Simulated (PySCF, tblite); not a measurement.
# C₃H₁₃FGeSi₃: geometry, infrared bands and NMR shifts

Aim: predict the infrared bands and NMR shifts of C₃H₁₃FGeSi₃ (`C[Si@@H]1[GeH2][Si@H](C[SiH3])[C@H]1F`).

Programs: tblite 0.8.0 and PySCF 2.14.0, with density-fitted response routines of our own. Each step states its level of theory. These are calculated values for one molecule in the gas phase, unless marked as measured. Atoms are numbered from 0 throughout.

## 1. The starting structure

21 atoms, charge 0, multiplicity 1; geometry from: force field or distance geometry start.

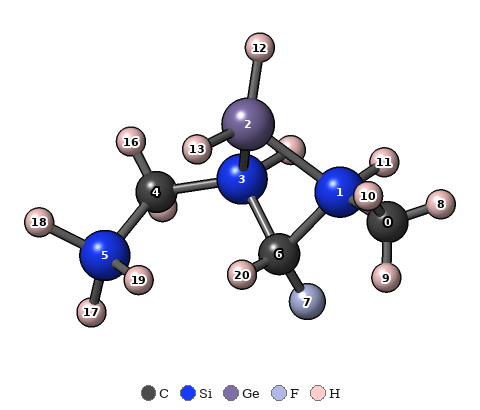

The starting geometry (carbon dark grey, silicon blue, germanium purple, fluorine light blue, hydrogen pink), atoms numbered; sticks join atoms by distance.

## 2. Optimising the geometry with GFN2-xTB

What the job is given:

```
{"job": {"kind": "relax", "xc": "GFN2-xTB", "basis": "xTB"}, "charge": 0, "multiplicity": 1}
C      3.349400    -0.829500     0.340500
Si     1.870100     0.031400    -0.398200
Ge     0.760600     1.497200     0.976200
Si    -0.568300     0.686600    -0.737700
C     -2.390600     0.693400    -0.434400
Si    -2.968700    -0.546700     0.813900
C      0.289100    -0.965200    -0.440400
F      0.187000    -1.849600    -1.470500
H      4.220100    -0.578200    -0.310800
H      3.199600    -1.920100     0.365800
H      3.569600    -0.388600     1.327100
H      2.170600     0.644000    -1.689400
H      1.151600     2.980000     0.867000
H      0.378300     0.990000     2.369700
H     -0.163600     1.263600    -2.023500
H     -2.888300     0.512300    -1.410200
H     -2.677700     1.735100    -0.144900
H     -3.841900    -1.521100     0.124200
H     -3.806300     0.201400     1.783900
H     -1.848300    -1.242300     1.465500
H     -0.001100    -1.376800     0.566700
```

Command:

```console
OMP_NUM_THREADS=1 python probes_run.py task.json out
```

The driver reads the jobs from task.json and runs them one after another.

Output:

```text
step      E/eV     max force
  0    -674.88167    2.030
  1    -675.10410    0.956
  2    -675.25256    0.836
  3    -675.35551    0.964
  4    -675.49451    0.783
  5    -675.57673    0.654
  6    -675.64779    0.711
  7    -675.71601    0.713
  8    -675.77979    0.723
  9    -675.82425    0.562
 10    -675.84785    0.297
 11    -675.86038    0.275
 12    -675.87444    0.338
 13    -675.89343    0.395
 14    -675.91507    0.330
 15    -675.93463    0.305
 16    -675.94848    0.224
 17    -675.95722    0.233
 18    -675.96420    0.232
 19    -675.97126    0.246
 20    -675.97823    0.207
 21    -675.98398    0.222
 22    -675.98783    0.166
 23    -675.99075    0.119
 24    -675.99405    0.137
 25    -675.99811    0.184
 26    -676.00247    0.179
 27    -676.00665    0.177
 28    -676.01078    0.173
 29    -676.01565    0.237
 30    -676.02192    0.253
 31    -676.02865    0.197
 32    -676.03440    0.179
 33    -676.03938    0.181
 34    -676.04433    0.231
 35    -676.04957    0.181
 36    -676.05492    0.173
 37    -676.05930    0.177
 38    -676.06204    0.139
 39    -676.06374    0.104
 40    -676.06514    0.097
 41    -676.06675    0.139
 42    -676.06905    0.165
 43    -676.07223    0.210
 44    -676.07600    0.200
 45    -676.07940    0.139
 46    -676.08189    0.112
 47    -676.08408    0.108
 48    -676.08618    0.113
 49    -676.08812    0.122
 50    -676.09018    0.116
 51    -676.09247    0.159
 52    -676.09457    0.153
 53    -676.09635    0.145
 54    -676.09771    0.139
 55    -676.09905    0.103
 56    -676.10070    0.128
 57    -676.10279    0.110
 58    -676.10452    0.084
 59    -676.10590    0.076
 60    -676.10730    0.125
 61    -676.10925    0.144
 62    -676.11171    0.145
 63    -676.11430    0.150
 64    -676.11683    0.125
 65    -676.11976    0.204
 66    -676.12388    0.245
 67    -676.12869    0.210
 68    -676.13255    0.230
 69    -676.13720    0.144
 70    -676.14156    0.157
 71    -676.14580    0.193
 72    -676.15211    0.202
 73    -676.15850    0.167
 74    -676.16380    0.146
 75    -676.16520    0.200
 76    -676.17091    0.139
 77    -676.17416    0.108
 78    -676.18015    0.103
 79    -676.18278    0.112
 80    -676.18563    0.131
 81    -676.18826    0.122
 82    -676.19143    0.127
 83    -676.19438    0.143
 84    -676.19725    0.127
 85    -676.19940    0.109
 86    -676.20125    0.104
 87    -676.20361    0.108
 88    -676.20696    0.166
 89    -676.21112    0.232
 90    -676.21415    0.223
 91    -676.21774    0.088
 92    -676.21942    0.079
 93    -676.22135    0.104
 94    -676.22326    0.117
 95    -676.22510    0.099
 96    -676.22720    0.112
 97    -676.22949    0.100
 98    -676.23146    0.113
 99    -676.22963    0.308
100    -676.23441    0.083
101    -676.23571    0.072
102    -676.24050    0.100
103    -676.24236    0.174
104    -676.24533    0.168
105    -676.24759    0.154
106    -676.24921    0.086
107    -676.25055    0.101
108    -676.25133    0.071
109    -676.25223    0.098
110    -676.25336    0.065
111    -676.25476    0.089
112    -676.25559    0.055
113    -676.25634    0.060
114    -676.25720    0.058
115    -676.25817    0.059
116    -676.25915    0.065
117    -676.26000    0.062
118    -676.26098    0.081
119    -676.26180    0.070
120    -676.26254    0.062
121    -676.26313    0.068
122    -676.26383    0.066
123    -676.26471    0.077
124    -676.26605    0.082
125    -676.26753    0.080
126    -676.26971    0.094
127    -676.27223    0.133
128    -676.27460    0.176
129    -676.27748    0.138
130    -676.28023    0.112
131    -676.28204    0.088
132    -676.28362    0.101
133    -676.28537    0.084
134    -676.28669    0.063
135    -676.28752    0.056
136    -676.28771    0.085
137    -676.28851    0.057
138    -676.28905    0.054
139    -676.29001    0.065
140    -676.29094    0.067
141    -676.29167    0.074
142    -676.29230    0.073
143    -676.29292    0.048
144    -676.29357    0.053
145    -676.29427    0.051
146    -676.29487    0.043
147    -676.29540    0.041
148    -676.29598    0.053
149    -676.29665    0.065
150    -676.29736    0.063
151    -676.29808    0.057
152    -676.29882    0.059
153    -676.29954    0.060
154    -676.30015    0.082
155    -676.30078    0.064
156    -676.30150    0.068
157    -676.30250    0.074
158    -676.30315    0.066
159    -676.30377    0.059
160    -676.30417    0.046
161    -676.30452    0.043
162    -676.30480    0.039
163    -676.30502    0.028
164    -676.30518    0.030
165    -676.30534    0.029
166    -676.30551    0.038
167    -676.30571    0.035
168    -676.30591    0.033
169    -676.30613    0.035
170    -676.30638    0.040
171    -676.30664    0.040
172    -676.30688    0.034
173    -676.30708    0.028
174    -676.30724    0.027
175    -676.30739    0.028
176    -676.30753    0.026
177    -676.30768    0.029
178    -676.30782    0.030
179    -676.30796    0.035
180    -676.30811    0.040
181    -676.30828    0.034
182    -676.30845    0.041
183    -676.30865    0.043
184    -676.30885    0.034
185    -676.30905    0.030
186    -676.30919    0.023
187    -676.30929    0.023
188    -676.30936    0.020
189    -676.30942    0.019
190    -676.30949    0.018
191    -676.30959    0.023
192    -676.30970    0.024
193    -676.30981    0.020
194    -676.30991    0.017
195    -676.30998    0.019
196    -676.31004    0.019
197    -676.31010    0.017
198    -676.31016    0.019
199    -676.31021    0.015
200    -676.31024    0.012
201    -676.31028    0.012
202    -676.31032    0.014
203    -676.31036    0.021
204    -676.31041    0.023
205    -676.31046    0.016
206    -676.31050    0.014
207    -676.31052    0.010
208    -676.31053    0.009
```

Wall time 4.3 s (1 thread of Arm Neoverse N1, shared host); peak memory 0.18 GiB.

The steps of the relaxation: (not every step is listed)

| step | energy from step 0 (eV) | largest force (eV/Å) |
| --- | --- | --- |
| 0 | 0.0000 | 2.0297 |
| 1 | -0.2224 | 0.9557 |
| 2 | -0.3709 | 0.8356 |
| 3 | -0.4738 | 0.9639 |
| 4 | -0.6128 | 0.7833 |
| 5 | -0.6951 | 0.6545 |
| 6 | -0.7661 | 0.7107 |
| 7 | -0.8343 | 0.7131 |
| 8 | -0.8981 | 0.7226 |
| 27 | -1.1250 | 0.1770 |
| 46 | -1.2002 | 0.1122 |
| 65 | -1.2381 | 0.2035 |
| 84 | -1.3156 | 0.1266 |
| 103 | -1.3607 | 0.1741 |
| 122 | -1.3822 | 0.0663 |
| 141 | -1.4100 | 0.0738 |
| 160 | -1.4225 | 0.0458 |
| 179 | -1.4263 | 0.0346 |
| 198 | -1.4285 | 0.0189 |
| 203 | -1.4287 | 0.0209 |
| 204 | -1.4287 | 0.0227 |
| 205 | -1.4288 | 0.0164 |
| 206 | -1.4288 | 0.0139 |
| 207 | -1.4289 | 0.0102 |
| 208 | -1.4289 | 0.0094 |

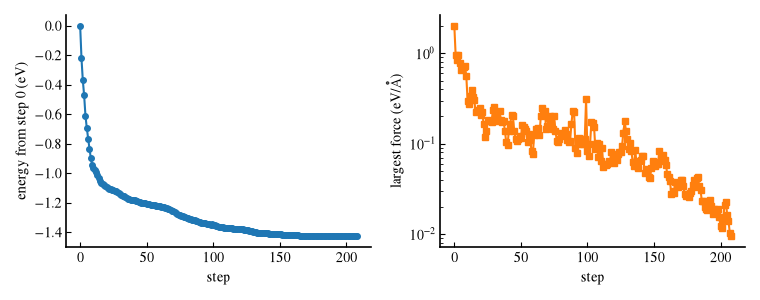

Energy and force, step by step.

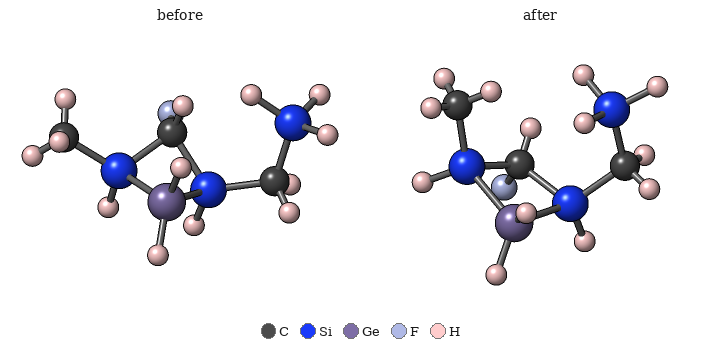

The geometry before (left) and after (right).

Close pairs (by a distance rule), those that changed most:

| bond | before (Å) | after (Å) | change (Å) |
| --- | --- | --- | --- |
| Si1–C6 | 1.869 | 1.952 | +0.083 |
| Si1–Ge2 | 2.295 | 2.372 | +0.076 |
| Si3–C6 | 1.885 | 1.949 | +0.065 |
| Si3–C4 | 1.847 | 1.903 | +0.055 |
| Ge2–Si3 | 2.315 | 2.369 | +0.053 |
| C4–Si5 | 1.852 | 1.897 | +0.045 |
| C6–F7 | 1.362 | 1.401 | +0.040 |
| C0–Si1 | 1.864 | 1.899 | +0.035 |

The end geometry stands in the next job.

## 3. Infrared spectrum with GFN2-xTB

What the job is given:

```
{"job": {"kind": "ir", "xc": "GFN2-xTB", "basis": "xTB"}, "charge": 0, "multiplicity": 1}
C      2.160524    -1.383364     0.945028
Si     1.975987    -0.007312    -0.350911
Ge     0.903817     1.978360     0.379049
Si    -0.815002     1.106414    -0.998006
C     -2.361414     0.423395    -0.124543
Si    -2.048753    -0.764145     1.321414
C      0.426750    -0.310139    -1.499301
F      0.811361    -0.117417    -2.832791
H      2.950354    -1.137732     1.648157
H      2.411987    -2.334896     0.486608
H      1.241926    -1.515220     1.509709
H      3.177839     0.072004    -1.191484
H      1.517519     3.315984     0.011174
H      0.658122     2.204585     1.859955
H     -1.197457     1.837435    -2.214782
H     -2.989860    -0.075993    -0.861325
H     -2.938333     1.274211     0.236822
H     -1.410131    -1.989572     0.829027
H     -3.324257    -1.116020     1.952620
H     -1.175225    -0.119830     2.309702
H      0.015326    -1.323804    -1.475550
```

Output:

```text
mode    cm-1     km/mol
  1      43.8      1.31
  2      53.3      0.55
  3      77.3      0.98
  4     101.0      1.14
  5     116.9      0.88
  6     118.4      1.86
  7     124.9      0.61
  8     147.7      0.63
  9     193.6      1.30
 10     244.1      3.44
 11     251.3     22.93
 12     273.2      0.48
 13     313.4      4.79
 14     320.9     23.65
 15     355.2      7.34
 16     403.6    188.35
 17     488.0     15.61
 18     491.5     30.40
 19     516.6     53.08
 20     565.7     84.71
 21     571.1    115.31
 22     592.1     58.56
 23     604.4     20.77
 24     615.7    124.67
 25     689.8     12.23
 26     706.2    207.30
 27     716.3    164.02
 28     754.7     49.32
 29     787.7    169.27
 30     792.8    225.20
 31     797.7    372.53
 32     813.3    227.98
 33     817.9    103.79
 34     823.1     65.24
 35     869.2    230.48
 36     979.5     23.90
 37    1012.7      0.22
 38    1027.8     36.58
 39    1128.4     70.61
 40    1260.4      6.27
 41    1363.2      9.95
 42    1451.0      0.45
 43    1480.6      0.51
 44    1484.5      0.16
 45    1811.1    374.03
 46    1888.7    617.07
 47    2188.0    324.28
 48    2199.1    469.85
 49    2217.7    315.67
 50    2230.0    289.80
 51    2243.5    279.17
 52    2906.7     39.65
 53    2975.1     36.89
 54    2983.3     13.62
 55    3033.2     21.18
 56    3038.0     20.28
 57    3042.1     17.08
```

Wall time 2.3 s (1 thread of Arm Neoverse N1, shared host); peak memory 0.18 GiB.

The strongest bands and the atoms that carry them (share of the mass-weighted mode):

| cm⁻¹ | km/mol | atoms |
| --- | --- | --- |
| 798 | 372.5 | H18 37 %, H17 35 %, Si5 12 % |
| 1811 | 374.0 | H13 57 %, H12 42 % |
| 1889 | 617.1 | H12 57 %, H13 42 % |
| 2188 | 324.3 | H14 92 % |
| 2199 | 469.9 | H11 91 % |
| 2218 | 315.7 | H19 93 % |
| 2230 | 289.8 | H17 90 % |
| 2244 | 279.2 | H18 92 % |

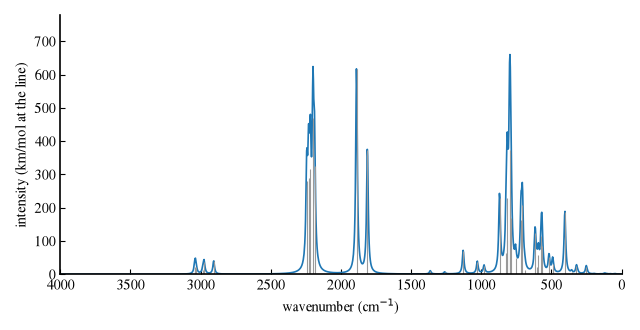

The infrared spectrum from these modes, unscaled. Lines are broadened to a width of 14 cm⁻¹ (Lorentzian).

(Part 1 of 2 ends here.)
